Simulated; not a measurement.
# Molecular dynamics of Si3NH7F2 (part 1 of 5)

The run: molecular dynamics of Si3NH7F2. Method and program: RKS PBE-D4/STO-3G.

It belongs to a series of runs on one base structure; here: dynamics from the start. Figures and captions count atoms from 1; the log counts them from 0 in places.

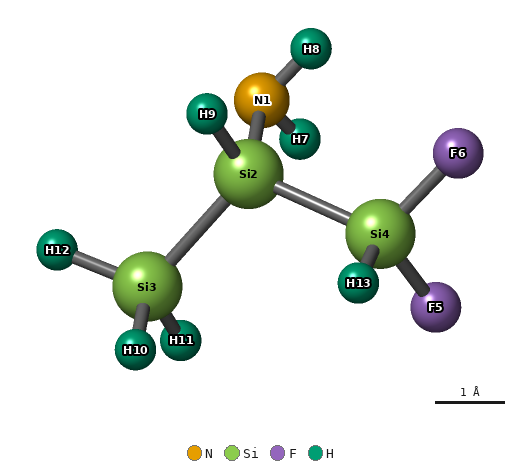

The structure as given in the input (ball-and-stick view, seen at a tilt; atoms are numbered from 1 in the order of the input). Bond lengths as drawn: F–Si 1.66 Å, H–N 1.07 Å, H–Si 1.46 to 1.48 Å, N–Si 1.82 Å and Si–Si 2.26 to 2.31 Å.

## Input file
```yaml
crystal:
  periodic: [false, false, false]
  atoms:
    - { symbol: "N", position_ang: [-0.666689, -1.664335, 1.11551] }
    - { symbol: Si, position_ang: [0.130029, -0.099817, 0.638582] }
    - { symbol: Si, position_ang: [1.844285, -0.609409, -0.745558] }
    - { symbol: Si, position_ang: [-1.200796, 1.573136, -0.241446] }
    - { symbol: F, position_ang: [-1.866547, 1.168659, -1.709579] }
    - { symbol: F, position_ang: [-2.50724, 1.928556, 0.722136] }
    - { symbol: H, position_ang: [-1.181516, -2.022344, 0.251411] }
    - { symbol: H, position_ang: [-1.487635, -1.405001, 1.747645] }
    - { symbol: H, position_ang: [0.666501, 0.426243, 1.892075] }
    - { symbol: H, position_ang: [2.507549, 0.606453, -1.195521] }
    - { symbol: H, position_ang: [1.368678, -1.307367, -1.931408] }
    - { symbol: H, position_ang: [2.842059, -1.449662, -0.099308] }
    - { symbol: H, position_ang: [-0.428179, 2.820187, -0.429739] }
basis:
  gaussian: { orbitals: STO-3G }
hamiltonian:
  xc: pbe
  dispersion: d4
md:
  timestep: 0.5
  n_steps: 250
  ensemble: nvt_langevin
  temperature: 200.0
  initial_velocities: maxwell_boltzmann
  seed: 408598
  friction: 0.001
scf:
  lower_state_search: "off"
```

Machine: 1 thread of Arm Neoverse V1, 24 GiB of memory available, shared host.

Run as:
```bash
dft run input.yaml --threads 1 --pin off --max-ram 2048MiB --backend cpu --events-out ev --progress --plain --runs-dir out
```

## Log
```
Engine: dft, aarch64-unknown-linux-gnu
Functional definition: PBE
  parameter kappa = 0.804
  parameter beta = 0.06672455060314922
  exchange = pbe_x(kappa = kappa, mu = beta*pi^2/3)
  correlation = pbe_c(beta = beta)
these checks for a lower state are left out or cut short: stability, starts, cluster_reference, orbital_swaps, neighbouring_geometries, increment
661 factors; integrals over basis functions are off by at most 1.2e-5 eV
mean field evaluation 1: about -30274.3924 eV, gradient 3.6e1 eV
mean field evaluation 2: about -30262.5959 eV, gradient 7.3e1 eV
mean field evaluation 4: about -30278.9704 eV, gradient 2.7e0 eV
mean field evaluation 8: about -30278.9237 eV, gradient 8.0e-2 eV
mean field evaluation 16: about -30278.9237 eV, gradient 7.4e-6 eV
mean field -30278.92369488 eV, -1112.7299219953 hartree, gradient 7.4e-6 eV, S^2 0.000000; 0 other end points of the search recorded, 0 dependent functions left out
the calculation of the forces begins
reference -30278.92371990 eV, -1112.7299229146 hartree; 37, 37 occupied and 12, 12 virtual orbitals, 661 factors
md step     0: t =     0.00 fs  T =   184.6 K  F+E_penalty+E_count = -30279.25583232 eV  E_kin = 0.310224 eV  (14 SCF iters)
these checks for a lower state are left out or cut short: stability, starts, cluster_reference, orbital_swaps, neighbouring_geometries, increment
661 factors; integrals over basis functions are off by at most 1.1e-5 eV
mean field -30278.91352569 eV, -1112.7295482844 hartree, gradient 1.2e-6 eV, S^2 0.000000; 0 other end points of the search recorded, 0 dependent functions left out
the calculation of the forces begins
reference -30278.91355071 eV, -1112.7295492039 hartree; 37, 37 occupied and 12, 12 virtual orbitals, 661 factors
md step     1: t =     0.50 fs  T =   178.4 K  F+E_penalty+E_count = -30279.24565558 eV  E_kin = 0.299741 eV  (19 SCF iters)
[... from here on the SCF iterations and repeated set-up lines of each step are left out, up to the last step ...]
md step     2: t =     1.00 fs  T =   163.4 K  F+E_penalty+E_count = -30279.21846897 eV  E_kin = 0.274498 eV  (19 SCF iters)
md step     3: t =     1.50 fs  T =   144.5 K  F+E_penalty+E_count = -30279.18314594 eV  E_kin = 0.242798 eV  (19 SCF iters)
md step     4: t =     2.00 fs  T =   125.3 K  F+E_penalty+E_count = -30279.15069420 eV  E_kin = 0.210559 eV  (13 SCF iters)
md step     5: t =     2.50 fs  T =   115.4 K  F+E_penalty+E_count = -30279.12968194 eV  E_kin = 0.193873 eV  (13 SCF iters)
md step     6: t =     3.00 fs  T =   111.0 K  F+E_penalty+E_count = -30279.12424323 eV  E_kin = 0.186447 eV  (12 SCF iters)
md step     7: t =     3.50 fs  T =   113.6 K  F+E_penalty+E_count = -30279.13333554 eV  E_kin = 0.190841 eV  (12 SCF iters)
md step     8: t =     4.00 fs  T =   123.6 K  F+E_penalty+E_count = -30279.15158615 eV  E_kin = 0.207698 eV  (13 SCF iters)
md step     9: t =     4.50 fs  T =   135.9 K  F+E_penalty+E_count = -30279.17078112 eV  E_kin = 0.228345 eV  (19 SCF iters)
md step    10: t =     5.00 fs  T =   142.0 K  F+E_penalty+E_count = -30279.18243845 eV  E_kin = 0.238647 eV  (19 SCF iters)
md step    11: t =     5.50 fs  T =   142.9 K  F+E_penalty+E_count = -30279.18084929 eV  E_kin = 0.240076 eV  (19 SCF iters)
md step    12: t =     6.00 fs  T =   135.5 K  F+E_penalty+E_count = -30279.16542766 eV  E_kin = 0.227617 eV  (19 SCF iters)
md step    13: t =     6.50 fs  T =   121.1 K  F+E_penalty+E_count = -30279.14085052 eV  E_kin = 0.203510 eV  (19 SCF iters)
md step    14: t =     7.00 fs  T =   106.1 K  F+E_penalty+E_count = -30279.11634669 eV  E_kin = 0.178233 eV  (13 SCF iters)
md step    15: t =     7.50 fs  T =    98.7 K  F+E_penalty+E_count = -30279.10179679 eV  E_kin = 0.165772 eV  (13 SCF iters)
md step    16: t =     8.00 fs  T =    97.6 K  F+E_penalty+E_count = -30279.10117081 eV  E_kin = 0.164025 eV  (13 SCF iters)
md step    17: t =     8.50 fs  T =   102.2 K  F+E_penalty+E_count = -30279.11019686 eV  E_kin = 0.171767 eV  (13 SCF iters)
md step    18: t =     9.00 fs  T =   107.8 K  F+E_penalty+E_count = -30279.12027255 eV  E_kin = 0.181161 eV  (19 SCF iters)
md step    19: t =     9.50 fs  T =   113.3 K  F+E_penalty+E_count = -30279.12514013 eV  E_kin = 0.190368 eV  (19 SCF iters)
md step    20: t =    10.00 fs  T =   111.5 K  F+E_penalty+E_count = -30279.12238286 eV  E_kin = 0.187297 eV  (19 SCF iters)
md step    21: t =    10.50 fs  T =   104.7 K  F+E_penalty+E_count = -30279.11453877 eV  E_kin = 0.175993 eV  (19 SCF iters)
md step    22: t =    11.00 fs  T =   102.5 K  F+E_penalty+E_count = -30279.10716950 eV  E_kin = 0.172181 eV  (13 SCF iters)
md step    23: t =    11.50 fs  T =   103.1 K  F+E_penalty+E_count = -30279.10547698 eV  E_kin = 0.173323 eV  (13 SCF iters)
md step    24: t =    12.00 fs  T =   106.7 K  F+E_penalty+E_count = -30279.11162206 eV  E_kin = 0.179377 eV  (13 SCF iters)
md step    25: t =    12.50 fs  T =   116.2 K  F+E_penalty+E_count = -30279.12390362 eV  E_kin = 0.195238 eV  (13 SCF iters)
md step    26: t =    13.00 fs  T =   125.9 K  F+E_penalty+E_count = -30279.13841654 eV  E_kin = 0.211633 eV  (12 SCF iters)
md step    27: t =    13.50 fs  T =   133.0 K  F+E_penalty+E_count = -30279.15025428 eV  E_kin = 0.223482 eV  (19 SCF iters)
md step    28: t =    14.00 fs  T =   132.6 K  F+E_penalty+E_count = -30279.15505034 eV  E_kin = 0.222772 eV  (19 SCF iters)
md step    29: t =    14.50 fs  T =   131.9 K  F+E_penalty+E_count = -30279.15059551 eV  E_kin = 0.221653 eV  (19 SCF iters)
md step    30: t =    15.00 fs  T =   122.4 K  F+E_penalty+E_count = -30279.13674690 eV  E_kin = 0.205649 eV  (19 SCF iters)
md step    31: t =    15.50 fs  T =   109.7 K  F+E_penalty+E_count = -30279.11740287 eV  E_kin = 0.184411 eV  (19 SCF iters)
md step    32: t =    16.00 fs  T =   101.4 K  F+E_penalty+E_count = -30279.09988609 eV  E_kin = 0.170345 eV  (19 SCF iters)
md step    33: t =    16.50 fs  T =    97.4 K  F+E_penalty+E_count = -30279.09271543 eV  E_kin = 0.163674 eV  (13 SCF iters)
md step    34: t =    17.00 fs  T =   101.2 K  F+E_penalty+E_count = -30279.10122628 eV  E_kin = 0.170085 eV  (13 SCF iters)
md step    35: t =    17.50 fs  T =   114.4 K  F+E_penalty+E_count = -30279.12370988 eV  E_kin = 0.192298 eV  (13 SCF iters)
md step    36: t =    18.00 fs  T =   130.3 K  F+E_penalty+E_count = -30279.15155493 eV  E_kin = 0.218900 eV  (13 SCF iters)
md step    37: t =    18.50 fs  T =   142.2 K  F+E_penalty+E_count = -30279.17288834 eV  E_kin = 0.238955 eV  (19 SCF iters)
md step    38: t =    19.00 fs  T =   148.7 K  F+E_penalty+E_count = -30279.17811630 eV  E_kin = 0.249894 eV  (19 SCF iters)
md step    39: t =    19.50 fs  T =   141.2 K  F+E_penalty+E_count = -30279.16491876 eV  E_kin = 0.237303 eV  (19 SCF iters)
md step    40: t =    20.00 fs  T =   125.7 K  F+E_penalty+E_count = -30279.13819893 eV  E_kin = 0.211203 eV  (19 SCF iters)
md step    41: t =    20.50 fs  T =   109.4 K  F+E_penalty+E_count = -30279.10731761 eV  E_kin = 0.183824 eV  (19 SCF iters)
md step    42: t =    21.00 fs  T =    95.1 K  F+E_penalty+E_count = -30279.08107799 eV  E_kin = 0.159836 eV  (13 SCF iters)
md step    43: t =    21.50 fs  T =    86.9 K  F+E_penalty+E_count = -30279.06536320 eV  E_kin = 0.146020 eV  (13 SCF iters)
md step    44: t =    22.00 fs  T =    85.5 K  F+E_penalty+E_count = -30279.06291515 eV  E_kin = 0.143693 eV  (13 SCF iters)
md step    45: t =    22.50 fs  T =    90.2 K  F+E_penalty+E_count = -30279.07286523 eV  E_kin = 0.151607 eV  (13 SCF iters)
md step    46: t =    23.00 fs  T =    99.0 K  F+E_penalty+E_count = -30279.09144749 eV  E_kin = 0.166326 eV  (13 SCF iters)
md step    47: t =    23.50 fs  T =   113.6 K  F+E_penalty+E_count = -30279.11370855 eV  E_kin = 0.190941 eV  (13 SCF iters)
md step    48: t =    24.00 fs  T =   123.5 K  F+E_penalty+E_count = -30279.13360054 eV  E_kin = 0.207498 eV  (19 SCF iters)
md step    49: t =    24.50 fs  T =   131.8 K  F+E_penalty+E_count = -30279.14540001 eV  E_kin = 0.221479 eV  (19 SCF iters)
md step    50: t =    25.00 fs  T =   133.0 K  F+E_penalty+E_count = -30279.14682627 eV  E_kin = 0.223497 eV  (19 SCF iters)
md step    51: t =    25.50 fs  T =   129.8 K  F+E_penalty+E_count = -30279.13972859 eV  E_kin = 0.218063 eV  (19 SCF iters)
md step    52: t =    26.00 fs  T =   123.5 K  F+E_penalty+E_count = -30279.12934663 eV  E_kin = 0.207457 eV  (19 SCF iters)
md step    53: t =    26.50 fs  T =   119.6 K  F+E_penalty+E_count = -30279.12176933 eV  E_kin = 0.201021 eV  (13 SCF iters)
md step    54: t =    27.00 fs  T =   115.2 K  F+E_penalty+E_count = -30279.12039675 eV  E_kin = 0.193622 eV  (13 SCF iters)
md step    55: t =    27.50 fs  T =   117.3 K  F+E_penalty+E_count = -30279.12363747 eV  E_kin = 0.197037 eV  (18 SCF iters)
md step    56: t =    28.00 fs  T =   119.2 K  F+E_penalty+E_count = -30279.12595527 eV  E_kin = 0.200263 eV  (18 SCF iters)
md step    57: t =    28.50 fs  T =   115.7 K  F+E_penalty+E_count = -30279.12366088 eV  E_kin = 0.194391 eV  (18 SCF iters)
md step    58: t =    29.00 fs  T =   113.1 K  F+E_penalty+E_count = -30279.11685673 eV  E_kin = 0.190129 eV  (18 SCF iters)
md step    59: t =    29.50 fs  T =   108.3 K  F+E_penalty+E_count = -30279.10838661 eV  E_kin = 0.182059 eV  (19 SCF iters)
md step    60: t =    30.00 fs  T =   103.9 K  F+E_penalty+E_count = -30279.10302071 eV  E_kin = 0.174673 eV  (12 SCF iters)
md step    61: t =    30.50 fs  T =   103.2 K  F+E_penalty+E_count = -30279.10366285 eV  E_kin = 0.173466 eV  (12 SCF iters)
md step    62: t =    31.00 fs  T =   107.6 K  F+E_penalty+E_count = -30279.10939435 eV  E_kin = 0.180838 eV  (12 SCF iters)
md step    63: t =    31.50 fs  T =   110.6 K  F+E_penalty+E_count = -30279.11682051 eV  E_kin = 0.185838 eV  (13 SCF iters)
md step    64: t =    32.00 fs  T =   113.4 K  F+E_penalty+E_count = -30279.12207867 eV  E_kin = 0.190589 eV  (13 SCF iters)
md step    65: t =    32.50 fs  T =   111.8 K  F+E_penalty+E_count = -30279.12186924 eV  E_kin = 0.187823 eV  (13 SCF iters)
md step    66: t =    33.00 fs  T =   110.4 K  F+E_penalty+E_count = -30279.11465439 eV  E_kin = 0.185526 eV  (20 SCF iters)
md step    67: t =    33.50 fs  T =   103.2 K  F+E_penalty+E_count = -30279.10116113 eV  E_kin = 0.173369 eV  (20 SCF iters)
md step    68: t =    34.00 fs  T =    93.6 K  F+E_penalty+E_count = -30279.08374885 eV  E_kin = 0.157246 eV  (20 SCF iters)
md step    69: t =    34.50 fs  T =    81.5 K  F+E_penalty+E_count = -30279.06634924 eV  E_kin = 0.136915 eV  (14 SCF iters)
md step    70: t =    35.00 fs  T =    75.4 K  F+E_penalty+E_count = -30279.05404699 eV  E_kin = 0.126637 eV  (14 SCF iters)
md step    71: t =    35.50 fs  T =    74.0 K  F+E_penalty+E_count = -30279.05137061 eV  E_kin = 0.124297 eV  (14 SCF iters)
md step    72: t =    36.00 fs  T =    79.4 K  F+E_penalty+E_count = -30279.06214728 eV  E_kin = 0.133364 eV  (13 SCF iters)
md step    73: t =    36.50 fs  T =    92.7 K  F+E_penalty+E_count = -30279.08436898 eV  E_kin = 0.155784 eV  (13 SCF iters)
md step    74: t =    37.00 fs  T =   108.0 K  F+E_penalty+E_count = -30279.11046236 eV  E_kin = 0.181553 eV  (14 SCF iters)
md step    75: t =    37.50 fs  T =   124.3 K  F+E_penalty+E_count = -30279.13076613 eV  E_kin = 0.208942 eV  (18 SCF iters)
md step    76: t =    38.00 fs  T =   127.6 K  F+E_penalty+E_count = -30279.13751409 eV  E_kin = 0.214375 eV  (18 SCF iters)
md step    77: t =    38.50 fs  T =   121.6 K  F+E_penalty+E_count = -30279.12915413 eV  E_kin = 0.204305 eV  (20 SCF iters)
md step    78: t =    39.00 fs  T =   112.0 K  F+E_penalty+E_count = -30279.11076734 eV  E_kin = 0.188123 eV  (20 SCF iters)
md step    79: t =    39.50 fs  T =   102.2 K  F+E_penalty+E_count = -30279.09022457 eV  E_kin = 0.171657 eV  (13 SCF iters)
md step    80: t =    40.00 fs  T =    91.0 K  F+E_penalty+E_count = -30279.07428558 eV  E_kin = 0.152917 eV  (13 SCF iters)
md step    81: t =    40.50 fs  T =    88.9 K  F+E_penalty+E_count = -30279.06686350 eV  E_kin = 0.149425 eV  (13 SCF iters)
md step    82: t =    41.00 fs  T =    89.3 K  F+E_penalty+E_count = -30279.06778772 eV  E_kin = 0.150094 eV  (13 SCF iters)
md step    83: t =    41.50 fs  T =    92.6 K  F+E_penalty+E_count = -30279.07560792 eV  E_kin = 0.155538 eV  (13 SCF iters)
md step    84: t =    42.00 fs  T =    98.2 K  F+E_penalty+E_count = -30279.08771133 eV  E_kin = 0.164970 eV  (19 SCF iters)
md step    85: t =    42.50 fs  T =   105.1 K  F+E_penalty+E_count = -30279.10020708 eV  E_kin = 0.176662 eV  (19 SCF iters)
md step    86: t =    43.00 fs  T =   112.1 K  F+E_penalty+E_count = -30279.11019639 eV  E_kin = 0.188372 eV  (19 SCF iters)
md step    87: t =    43.50 fs  T =   117.4 K  F+E_penalty+E_count = -30279.11543602 eV  E_kin = 0.197199 eV  (19 SCF iters)
md step    88: t =    44.00 fs  T =   117.7 K  F+E_penalty+E_count = -30279.11466358 eV  E_kin = 0.197820 eV  (19 SCF iters)
md step    89: t =    44.50 fs  T =   115.2 K  F+E_penalty+E_count = -30279.10921482 eV  E_kin = 0.193549 eV  (18 SCF iters)
md step    90: t =    45.00 fs  T =   111.5 K  F+E_penalty+E_count = -30279.10207335 eV  E_kin = 0.187426 eV  (18 SCF iters)
md step    91: t =    45.50 fs  T =   106.5 K  F+E_penalty+E_count = -30279.09629892 eV  E_kin = 0.178985 eV  (18 SCF iters)
md step    92: t =    46.00 fs  T =   103.0 K  F+E_penalty+E_count = -30279.09367916 eV  E_kin = 0.173019 eV  (18 SCF iters)
md step    93: t =    46.50 fs  T =   102.2 K  F+E_penalty+E_count = -30279.09209334 eV  E_kin = 0.171664 eV  (18 SCF iters)
md step    94: t =    47.00 fs  T =   100.1 K  F+E_penalty+E_count = -30279.08745216 eV  E_kin = 0.168278 eV  (18 SCF iters)
md step    95: t =    47.50 fs  T =    95.3 K  F+E_penalty+E_count = -30279.07729438 eV  E_kin = 0.160089 eV  (18 SCF iters)
md step    96: t =    48.00 fs  T =    85.9 K  F+E_penalty+E_count = -30279.06382336 eV  E_kin = 0.144379 eV  (19 SCF iters)
md step    97: t =    48.50 fs  T =    81.3 K  F+E_penalty+E_count = -30279.05338696 eV  E_kin = 0.136672 eV  (13 SCF iters)
md step    98: t =    49.00 fs  T =    80.3 K  F+E_penalty+E_count = -30279.05168114 eV  E_kin = 0.135000 eV  (13 SCF iters)
md step    99: t =    49.50 fs  T =    86.3 K  F+E_penalty+E_count = -30279.06072288 eV  E_kin = 0.145094 eV  (14 SCF iters)
md step   100: t =    50.00 fs  T =    95.3 K  F+E_penalty+E_count = -30279.07783090 eV  E_kin = 0.160128 eV  (14 SCF iters)
md step   101: t =    50.50 fs  T =   105.9 K  F+E_penalty+E_count = -30279.09580877 eV  E_kin = 0.177990 eV  (20 SCF iters)
md step   102: t =    51.00 fs  T =   113.7 K  F+E_penalty+E_count = -30279.10681508 eV  E_kin = 0.191000 eV  (20 SCF iters)
md step   103: t =    51.50 fs  T =   112.3 K  F+E_penalty+E_count = -30279.10739786 eV  E_kin = 0.188652 eV  (20 SCF iters)
md step   104: t =    52.00 fs  T =   108.3 K  F+E_penalty+E_count = -30279.09848536 eV  E_kin = 0.181948 eV  (20 SCF iters)
md step   105: t =    52.50 fs  T =    98.7 K  F+E_penalty+E_count = -30279.08352586 eV  E_kin = 0.165933 eV  (13 SCF iters)
md step   106: t =    53.00 fs  T =    90.3 K  F+E_penalty+E_count = -30279.06848779 eV  E_kin = 0.151810 eV  (13 SCF iters)
md step   107: t =    53.50 fs  T =    85.4 K  F+E_penalty+E_count = -30279.05967233 eV  E_kin = 0.143478 eV  (13 SCF iters)
md step   108: t =    54.00 fs  T =    86.0 K  F+E_penalty+E_count = -30279.06179997 eV  E_kin = 0.144438 eV  (13 SCF iters)
md step   109: t =    54.50 fs  T =    91.2 K  F+E_penalty+E_count = -30279.07661565 eV  E_kin = 0.153261 eV  (13 SCF iters)
md step   110: t =    55.00 fs  T =   104.6 K  F+E_penalty+E_count = -30279.10183353 eV  E_kin = 0.175811 eV  (14 SCF iters)
md step   111: t =    55.50 fs  T =   119.1 K  F+E_penalty+E_count = -30279.13067277 eV  E_kin = 0.200052 eV  (14 SCF iters)
md step   112: t =    56.00 fs  T =   133.3 K  F+E_penalty+E_count = -30279.15406101 eV  E_kin = 0.223998 eV  (19 SCF iters)
md step   113: t =    56.50 fs  T =   143.0 K  F+E_penalty+E_count = -30279.16387128 eV  E_kin = 0.240219 eV  (18 SCF iters)
md step   114: t =    57.00 fs  T =   137.9 K  F+E_penalty+E_count = -30279.15717558 eV  E_kin = 0.231699 eV  (19 SCF iters)
md step   115: t =    57.50 fs  T =   126.4 K  F+E_penalty+E_count = -30279.13896589 eV  E_kin = 0.212318 eV  (19 SCF iters)
md step   116: t =    58.00 fs  T =   114.8 K  F+E_penalty+E_count = -30279.11828238 eV  E_kin = 0.192834 eV  (13 SCF iters)
md step   117: t =    58.50 fs  T =   105.9 K  F+E_penalty+E_count = -30279.10308535 eV  E_kin = 0.177946 eV  (13 SCF iters)
md step   118: t =    59.00 fs  T =   105.5 K  F+E_penalty+E_count = -30279.09788730 eV  E_kin = 0.177344 eV  (13 SCF iters)
md step   119: t =    59.50 fs  T =   107.6 K  F+E_penalty+E_count = -30279.10151089 eV  E_kin = 0.180876 eV  (13 SCF iters)
md step   120: t =    60.00 fs  T =   112.3 K  F+E_penalty+E_count = -30279.10906153 eV  E_kin = 0.188762 eV  (19 SCF iters)
md step   121: t =    60.50 fs  T =   119.7 K  F+E_penalty+E_count = -30279.11691347 eV  E_kin = 0.201216 eV  (19 SCF iters)
md step   122: t =    61.00 fs  T =   124.8 K  F+E_penalty+E_count = -30279.12311657 eV  E_kin = 0.209678 eV  (19 SCF iters)
md step   123: t =    61.50 fs  T =   125.5 K  F+E_penalty+E_count = -30279.12584845 eV  E_kin = 0.210933 eV  (19 SCF iters)
md step   124: t =    62.00 fs  T =   125.2 K  F+E_penalty+E_count = -30279.12539982 eV  E_kin = 0.210396 eV  (19 SCF iters)
md step   125: t =    62.50 fs  T =   123.4 K  F+E_penalty+E_count = -30279.12289936 eV  E_kin = 0.207291 eV  (13 SCF iters)
md step   126: t =    63.00 fs  T =   120.8 K  F+E_penalty+E_count = -30279.11984171 eV  E_kin = 0.202928 eV  (13 SCF iters)
md step   127: t =    63.50 fs  T =   118.7 K  F+E_penalty+E_count = -30279.11787336 eV  E_kin = 0.199427 eV  (13 SCF iters)
md step   128: t =    64.00 fs  T =   119.6 K  F+E_penalty+E_count = -30279.11778654 eV  E_kin = 0.200916 eV  (14 SCF iters)
md step   129: t =    64.50 fs  T =   118.9 K  F+E_penalty+E_count = -30279.11886548 eV  E_kin = 0.199809 eV  (14 SCF iters)
md step   130: t =    65.00 fs  T =   117.2 K  F+E_penalty+E_count = -30279.11883299 eV  E_kin = 0.196997 eV  (20 SCF iters)
md step   131: t =    65.50 fs  T =   116.3 K  F+E_penalty+E_count = -30279.11543104 eV  E_kin = 0.195349 eV  (19 SCF iters)
md step   132: t =    66.00 fs  T =   115.1 K  F+E_penalty+E_count = -30279.10692135 eV  E_kin = 0.193443 eV  (19 SCF iters)
md step   133: t =    66.50 fs  T =   108.0 K  F+E_penalty+E_count = -30279.09374701 eV  E_kin = 0.181480 eV  (19 SCF iters)
md step   134: t =    67.00 fs  T =   101.6 K  F+E_penalty+E_count = -30279.07974509 eV  E_kin = 0.170710 eV  (12 SCF iters)
md step   135: t =    67.50 fs  T =    96.9 K  F+E_penalty+E_count = -30279.07143224 eV  E_kin = 0.162763 eV  (12 SCF iters)
md step   136: t =    68.00 fs  T =   100.2 K  F+E_penalty+E_count = -30279.07476683 eV  E_kin = 0.168356 eV  (14 SCF iters)
```

The PBE-D4/STO-3G dynamics run behind this (13 atoms in its input) took 10 min of wall time on one thread of Arm Neoverse V1. The machine was shared with other jobs. The program was a development build.
